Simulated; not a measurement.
**GdBi: geometry relaxation (part 1 of 2)**

System: GdBi (P-6m2, 2 atoms in the cell).
Method: DFT PBE+U, scalar-relativistic, plane waves, PAW, Ueff = 6 eV on Gd f, spin-polarised.

The structure was built on a prototype by a generator; it need not be a known phase. It belongs to a series of runs on one base structure; here: volume 33.893 Å³/atom. Figures and captions count atoms from 1; the log counts them from 0 in places.

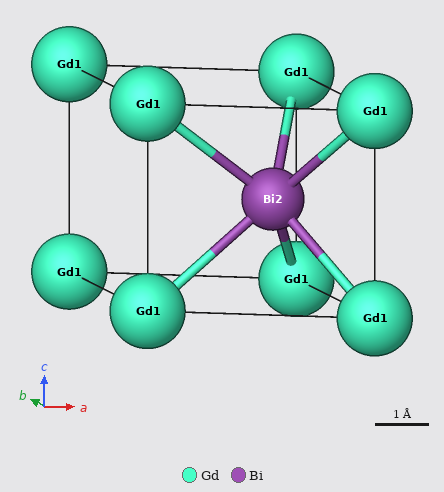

*The structure as given in the input (ball-and-stick view of the cell of the calculation, seen slightly off an axis; atoms are numbered from 1 in the order of the input). An atom can appear more than once, as a periodic image.*

Near neighbours in the periodic cell (some may lie outside the picture): Gd has 6 Bi at 3.25 Å; Bi has 6 Gd at 3.25 Å.

## Input
```yaml
crystal:
  lattice:
    - [4.4080635562, 0.0, 0.0]
    - [-2.2040317781, 3.8174950212, 0.0]
    - [0.0, 0.0, 4.0282049616]
  atoms:
    - { symbol: Gd, position: [0.0, 0.0, 0.0], spin: 7.81 }
    - { symbol: Bi, position: [0.6666666667, 0.3333333333, 0.5] }
basis:
  ecutwfc: 420
  ecutrho_ratio: 4
kpoints:
  mp_grid: { grid: [8, 8, 8] }
hamiltonian:
  xc: pbe
  hubbard:
    sites:
      - { species: Gd, l: f, u_eff: 6.0, starting_ns: start.occupation_matrices }
    ns_hold: { iters: 6 }
scf:
  occupations: { method: gaussian, width: 0.05 }
  lower_state_search: "off"
output:
  forces: true
  stress: true
  eigenvalues: true
  populations: true
magnetization:
  spin_polarized: true
relax:
  f_tol: 0.04
  max_steps: 40
  cell: { stress_tol: 0.4, fix: [volume] }
```

Command:
```bash
dft run input.yaml --threads 2 --pin off --max-ram 2662MiB --backend cpu --events-out ev --progress --plain --runs-dir out
```

## The program's output
```
Gd: projections on atomic orbitals take those of the free atom [Kr 4d10] 4f7 5s2 5p6 5d1 6s2, of charge +0.00 (hamiltonian.pseudopotentials.projection_atoms); the dataset's partial waves leave at most 2.5e-4 of an orbital's norm unspanned inside its sphere
Bi: projections on atomic orbitals take those of the free atom [Xe 4f14] 5d10 6s2 6p3, of charge +0.00 (hamiltonian.pseudopotentials.projection_atoms); the dataset's partial waves leave at most 4.7e-5 of an orbital's norm unspanned inside its sphere
hamiltonian.hubbard.sites[].starting_ns: atoms 0 take their starting occupation matrices from start.occupation_matrices, whose run converged (SHA-256 )
Engine: dft, aarch64-unknown-linux-gnu
Pseudopotentials: kind: paw
Pseudopotential: Gd, paw, valence charge 18, recommended cutoff 420 eV (normal), Gd.paw
Pseudopotential: Bi, paw, valence charge 15, recommended cutoff 420 eV (normal), Bi.paw
Functional definition: PBE
  parameter kappa = 0.804
  parameter beta = 0.06672455060314922
  exchange = pbe_x(kappa = kappa, mu = beta*pi^2/3)
  correlation = pbe_c(beta = beta)
Crystal: 2 atoms, lattice volume = 67.786 Å³
Basis set: ecut = 420 eV, 1339 PW (Γ), exchange–correlation on 60×60×54 points (8 copies of the dense FFT grid, shifted against one another)
Bands: 25, of which v1, the nominal top of the filled ones, is band 17 counted from 1 (16 counted from 0)
Symmetry: 12 space group operations
Space group: P-6m2 (ITA 187), of the structure as read, at distance tolerance 4.1e-5 Å
Magnetic group: BNS 187.209 (UNI 1439), of the structure as read, at distance tolerance 4.1e-5 Å
k-points: 50 of 512 (time reversal used)
Non-local potential: Gd, projectors of the file, l = 0: 3, l = 1: 2, l = 2: 2, l = 3: 3
Non-local potential: Bi, projectors of the file, l = 0: 2, l = 1: 2, l = 2: 2, l = 3: 2
PAW form: soft (Blöchl's): semilocal exchange-correlation on the pseudo side does not see the compensation charge
PAW one-centre angular grid: Gd, 590 points (default); XC on 64 Gauss nodes
PAW one-centre angular grid: Bi, 590 points (default); XC on 64 Gauss nodes
Initial density: superposition of atomic densities (chi_scale 0.1, normalization cell, long waves kept (reshape's long-wave potential 0.00 eV rms))
Starting moments: Σ|m| = 7.81 μB on 1 of 2 sites
Initial wavefunctions: pseudopotential atomic-orbital guess
Functional: x = pbe(κ = 0.804, μ = 0.2195149727645171), c = pbe(β = 0.06672455060314922)
SCF iter   1: F=—  HF=-21727.196911 eV  |F-HF|=—  |Δ(HF+E_count)|=         —  Δρ=1.83e-1 (↑1.60e-1 ↓1.83e-1)  dr2=1.36e0  dr2_m=1.82e1  M=7.728 μB ∫|m|=7.873 μB  β_m=1.00  ethr=3.10e-3  ⟨swp⟩=5.7  Hψ=9954  notcnv=0
preconditioner: auto → Kerker (q_TF=auto, 2.420 Å⁻¹)  [metal: Δε(μ)=0.001 eV  Ē_g=15.873 eV  σ=0.050 eV  W_gap=0.01  n_scr=20 (ndim 8)  ℏωp=25.1 eV  f_vac=0.000  D(μ)=4.24/eV (n_scr^D=46)]
spin=Collinear: Kerker preconditioning applied to the charge; magnetization (m = ρ↑ − ρ↓) channel mixes plain (no charge-response kernel on spin).
SCF iter   2: F=—  HF=-21723.979905 eV  |F-HF|=—  |Δ(HF+E_count)|=    3.22e0  Δρ=2.43e-2 (↑1.31e-2 ↓2.43e-2)  dr2=6.08e-1  dr2_m=1.05e-1  M=7.183 μB ∫|m|=7.475 μB  β_m=0.30  ethr=3.10e-3  ⟨swp⟩=2.0  Hψ=5634  notcnv=0  defer=171
SCF iter   3: F=—  HF=-21727.352531 eV  |F-HF|=—  |Δ(HF+E_count)|=    3.37e0  Δρ=1.25e-2 (↑1.07e-2 ↓1.25e-2)  dr2=7.44e-2  dr2_m=7.21e-2  M=7.118 μB ∫|m|=7.414 μB  β_m=0.30  ethr=1.84e-3  ⟨swp⟩=2.0  Hψ=4744  notcnv=0  defer=171
SCF iter   4: F=—  HF=-21728.781821 eV  |F-HF|=—  |Δ(HF+E_count)|=    1.43e0  Δρ=8.65e-3 (↑8.65e-3 ↓7.73e-3)  dr2=3.46e-2  dr2_m=3.74e-2  M=7.090 μB ∫|m|=7.382 μB  β_m=0.30  ethr=2.26e-4  ⟨swp⟩=2.9  Hψ=5118  notcnv=0  defer=171
SCF iter   5: F=—  HF=-21729.413727 eV  |F-HF|=—  |Δ(HF+E_count)|=   6.32e-1  Δρ=5.17e-3 (↑5.17e-3 ↓4.98e-3)  dr2=1.02e-2  dr2_m=1.49e-2  M=7.083 μB ∫|m|=7.367 μB  β_m=0.30  ethr=1.05e-4  ⟨swp⟩=2.8  Hψ=5314  notcnv=0  defer=193
SCF iter   6: F=—  HF=-21729.716553 eV  |F-HF|=—  |Δ(HF+E_count)|=   3.03e-1  Δρ=3.94e-3 (↑3.94e-3 ↓2.94e-3)  dr2=1.53e-3  dr2_m=7.01e-3  M=7.081 μB ∫|m|=7.357 μB  β_m=0.30  ethr=3.10e-5  ⟨swp⟩=2.2  Hψ=4583  notcnv=0  defer=184
SCF iter   7: F=—  HF=-21729.867232 eV  |F-HF|=—  |Δ(HF+E_count)|=   1.51e-1  Δρ=2.70e-3 (↑2.70e-3 ↓1.93e-3)  dr2=1.15e-3  dr2_m=3.03e-3  M=7.077 μB ∫|m|=7.346 μB  β_m=0.30  ethr=4.62e-6  ⟨swp⟩=2.3  Hψ=4758  notcnv=0  defer=178
Mixer restart at iter 7: flushing history
spin-set hold released at iteration 7 (site moments contracting): the magnetisation degrees of freedom join the quasi-Newton model from the next iteration; the mixer history was flushed
SCF iter   8: F=—  HF=-21729.941947 eV  |F-HF|=—  |Δ(HF+E_count)|=         —  Δρ=1.90e-3 (↑1.90e-3 ↓1.25e-3)  dr2=8.65e-4  dr2_m=1.35e-3  M=7.076 μB ∫|m|=7.338 μB  β_m=0.30  ethr=3.48e-6  ⟨swp⟩=2.1  Hψ=4472  notcnv=0  defer=172
SCF iter   9: F=—  HF=-21729.979280 eV  |F-HF|=—  |Δ(HF+E_count)|=   3.73e-2  Δρ=1.31e-3 (↑1.31e-3 ↓8.47e-4)  dr2=6.03e-4  dr2_m=6.04e-4  M=7.075 μB ∫|m|=7.332 μB  β_m=0.65  ethr=2.62e-6  ⟨swp⟩=2.1  Hψ=4472  notcnv=0  defer=168
SCF iter  10: F=—  HF=-21730.016722 eV  |F-HF|=—  |Δ(HF+E_count)|=   3.74e-2  Δρ=3.65e-4 (↑3.65e-4 ↓1.80e-4)  dr2=1.11e-4  dr2_m=3.65e-5  M=7.074 μB ∫|m|=7.314 μB  β_m=0.78  ethr=1.83e-6  ⟨swp⟩=2.5  Hψ=4700  notcnv=0  defer=158
SCF iter  11: F=—  HF=-21730.016766 eV  |F-HF|=—  |Δ(HF+E_count)|=   4.40e-5  Δρ=1.04e-4 (↑1.04e-4 ↓8.18e-5)  dr2=3.84e-5  dr2_m=1.81e-6  M=7.074 μB ∫|m|=7.312 μB  β_m=0.89  ethr=3.37e-7  ⟨swp⟩=2.4  Hψ=3620  notcnv=0  defer=147
SCF iter  12: F=—  HF=-21730.016791 eV  |F-HF|=—  |Δ(HF+E_count)|=   2.43e-5  Δρ=9.94e-5 (↑9.94e-5 ↓4.59e-5)  dr2=1.90e-5  dr2_m=7.13e-7  M=7.074 μB ∫|m|=7.311 μB  β_m=0.74  ethr=1.16e-7  ⟨swp⟩=2.0  Hψ=4522  notcnv=0  defer=146
SCF iter  13: F=—  HF=-21730.016785 eV  |F-HF|=—  |Δ(HF+E_count)|=   5.71e-6  Δρ=2.77e-5 (↑2.76e-5 ↓2.77e-5)  dr2=5.20e-6  dr2_m=4.23e-8  M=7.074 μB ∫|m|=7.310 μB  β_m=0.87  ethr=5.77e-8  ⟨swp⟩=2.0  Hψ=3938  notcnv=0  defer=146
SCF iter  14: F=—  HF=-21730.016787 eV  |F-HF|=—  |Δ(HF+E_count)|=   1.86e-6  Δρ=7.45e-6 (↑4.74e-6 ↓7.45e-6)  dr2=1.68e-7  dr2_m=6.05e-9  M=7.074 μB ∫|m|=7.310 μB  β_m=0.93  ethr=1.58e-8  ⟨swp⟩=2.0  Hψ=3018  notcnv=0  defer=146
SCF iter  15: F=-21730.016787 eV  HF=-21730.016787 eV  |F-HF|=3.11e-9  |Δ(HF+E_count)|=   3.66e-8  Δρ=1.62e-6 (↑1.40e-6 ↓1.62e-6)  dr2=3.68e-9  dr2_m=7.58e-10  M=7.074 μB ∫|m|=7.310 μB  ethr=3.03e-10  ⟨swp⟩=10.1  Hψ=11406  notcnv=0
SCF 1 converged in 15 iterations: F = -21730.016787 eV  dr2 = 3.68e-9
  greatest PAW one-centre occupation: 0.998 electrons in one spin orbital (limit 2), on the Gd atom at site 0 (counted from 0), in its partial waves of l = 0
relax step   1: F+E_penalty+E_count = -21730.01678690 eV  Δ(F+E_penalty+E_count) = +0.000e0 eV  max|allowed force component| = 3.932e-17 eV/Å  Δτ_max = 0.0000 Å  P = -0.035 GPa  Ω = 67.786 Å³  fix = [volume]  reactions: volume -0.035 GPa  (15 SCF iters, dr2 threshold 1.00e-7 eV, accepted)
Initial density: handed on by an earlier stage of this run
Starting moments: Σ|m| = 7.81 μB on 1 of 2 sites; this step starts from the density that it was given
Initial wavefunctions: pseudopotential atomic-orbital guess (no wavefunctions were taken with the density)
iter 1 solved again at ethr=4.54e-8 eV; its pass at ethr=3.10e-3 eV (dr2=1.50e-5 eV) is discarded
SCF iter   1: F=—  HF=-21730.016787 eV  |F-HF|=—  |Δ(HF+E_count)|=         —  Δρ=1.62e-6 (↑1.51e-6 ↓1.62e-6)  dr2=3.43e-9  dr2_m=8.98e-10  M=7.074 μB ∫|m|=7.310 μB  β_m=0.30  ethr=4.54e-8  ⟨swp⟩=4.0  Hψ=18440  notcnv=0
preconditioner: auto → Resta (q_TF=auto, 2.420 Å⁻¹)  ε∞=3.2  [insulator: Δε(μ)=0.060 eV  Ē_g=17.036 eV  σ=0.050 eV  W_gap=0.55  n_scr=20 (ndim 8)  ℏωp=25.1 eV  f_vac=0.008  D(μ)=0.38/eV (n_scr^D=0)  ε∞_Penn≈3.2]
spin=Collinear: Resta preconditioning applied to the charge; magnetization (m = ρ↑ − ρ↓) channel mixes plain (no charge-response kernel on spin).
SCF iter   2: F=—  HF=-21730.016787 eV  |F-HF|=—  |Δ(HF+E_count)|=   1.96e-8  Δρ=1.32e-6 (↑1.10e-6 ↓1.32e-6)  dr2=2.23e-9  dr2_m=4.63e-10  M=7.074 μB ∫|m|=7.310 μB  β_m=0.64  ethr=1.04e-11  ⟨swp⟩=3.2  Hψ=5793  notcnv=0
SCF iter   3: F=—  HF=-21730.016787 eV  |F-HF|=—  |Δ(HF+E_count)|=   4.29e-9  Δρ=5.07e-7 (↑5.07e-7 ↓3.87e-7)  dr2=1.81e-10  dr2_m=7.18e-11  M=7.074 μB ∫|m|=7.310 μB  β_m=0.72  ethr=6.77e-12  ⟨swp⟩=2.1  Hψ=4162  notcnv=0
SCF iter   4: F=—  HF=-21730.016787 eV  |F-HF|=—  |Δ(HF+E_count)|=  3.75e-10  Δρ=1.71e-7 (↑1.71e-7 ↓1.37e-7)  dr2=1.14e-11  dr2_m=1.16e-11  M=7.074 μB ∫|m|=7.310 μB  β_m=0.75  ethr=1.00e-12  ⟨swp⟩=2.6  Hψ=4102  notcnv=0
SCF iter   5: F=—  HF=-21730.016787 eV  |F-HF|=—  |Δ(HF+E_count)|=  6.91e-11  Δρ=9.14e-8 (↑9.14e-8 ↓5.64e-8)  dr2=2.82e-12  dr2_m=2.63e-12  M=7.074 μB ∫|m|=7.310 μB  β_m=0.88  ethr=1.00e-12  ⟨swp⟩=2.0  Hψ=3037  notcnv=0
SCF iter   6: F=—  HF=-21730.016787 eV  |F-HF|=—  |Δ(HF+E_count)|=  1.09e-11  Δρ=2.75e-8 (↑2.75e-8 ↓2.05e-8)  dr2=9.83e-13  dr2_m=2.34e-13  M=7.074 μB ∫|m|=7.310 μB  β_m=0.83  ethr=1.00e-12  ⟨swp⟩=1.0  Hψ=2500  notcnv=0
SCF iter   7: F=-21730.016787 eV  HF=-21730.016787 eV  |F-HF|=3.64e-12  |Δ(HF+E_count)|=    0.00e0  Δρ=5.79e-9 (↑5.79e-9 ↓5.72e-9)  dr2=2.12e-14  dr2_m=1.56e-14  M=7.074 μB ∫|m|=7.310 μB  ethr=1.00e-12  ⟨swp⟩=1.8  Hψ=5555  notcnv=0
SCF 2 converged in 7 iterations: F = -21730.016787 eV  dr2 = 2.12e-14
relax step   2: F+E_penalty+E_count = -21730.01678690 eV  Δ(F+E_penalty+E_count) = -3.685e-9 eV  max|allowed force component| = 3.007e-17 eV/Å  Δτ_max = 0.0000 Å  P = -0.035 GPa  Ω = 67.786 Å³  fix = [volume]  reactions: volume -0.035 GPa  stress off target by 3.64e-1 GPa on what of the cell is left free  SCF on the basis re-selected at this cell (its energy is not comparable with the rows above)  (7 SCF iters)
```

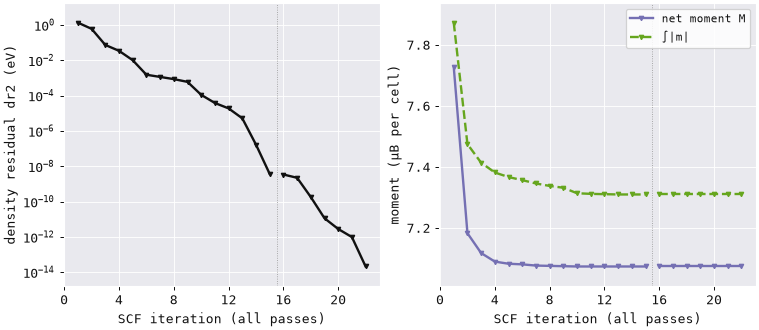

*Convergence of the self-consistent field: density residual dr2 and magnetic moment against the SCF iteration. The dotted lines part the SCF passes of the relaxation: geometry steps, rejected trials and re-solves on a re-selected basis.*

The passes take 15 and 7 iterations. The net moment goes from 7.7 to 7.1 μB per cell.

The PBE+U fixed-volume relaxation behind this (2 atoms in its input) took 31 s of wall time on 2 threads of Arm Neoverse V2, with a peak memory of 0.54 GiB. The host was shared, and the program was a development build.
